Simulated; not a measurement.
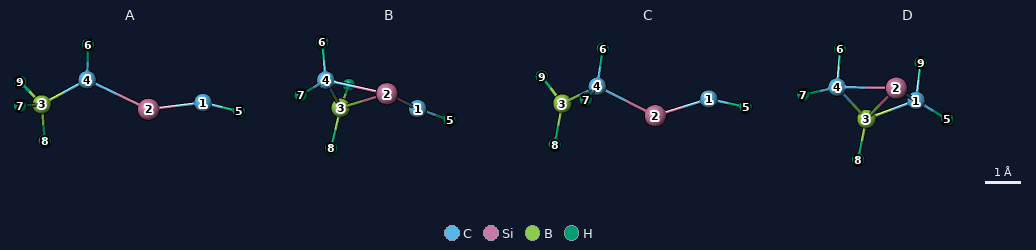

4 geometries from one relaxation of C2H5BSi, in shuffled order. A ball-and-stick model, seen at a tilt.

It is one of the separated reactants of a reaction.

These are results of RKS PBE-D4/def2-SVP, not measurements. (force threshold 0.03 eV/Å; at most 250 steps)

> Order the frames from highest to lowest energy.

A, C, B, D. They are steps 0, 25, 38, 58, at +124.9 kcal/mol, +68.3 kcal/mol, +51.1 kcal/mol relative to the last. Over 53 accepted moves (58 points after the start) the energy falls by 124.9 kcal/mol. Largest force component: 2.7 eV/Å at the start, 0.0089 eV/Å at the end. The line search rejected the trial steps at points 6, 15, 18, 23, 45 of the run. H9 moves most after the best rigid fit: 3.65 Å. Largest moves by element: H 3.65 Å, C 2.03 Å, Si 1.68 Å, B 1.46 Å. Near-neighbour distances that change, for instance: C1–H9 5.517 → 1.120 Å, C1–B3 4.738 → 1.545 Å, B3–H7 1.150 → 2.377 Å, B3–H9 1.150 → 2.279 Å. New bonds form: C1–B3 (4.74 → 1.54 Å), C1–H9 (5.52 → 1.12 Å), C4–H7 (2.18 → 1.10 Å). Bonds break: B3–H7 (1.15 → 2.38 Å), B3–H9 (1.15 → 2.28 Å). Among the angles between lasting bonds that change: C1–Si2–C4 145.9° → 78.5°, Si2–C4–B3 124.7° → 78.0°, Si2–C1–H5 158.3° → 125.4°.

Timing: the run behind this (9 atoms in its input) took 2.2 min (wall time) on 2 threads of Arm Neoverse N1. Command: `dft run in.yaml --threads 2 --pin off --events-out ev --progress --plain --max-ram 4352MiB`. The host was shared with other jobs. The program was a development build.
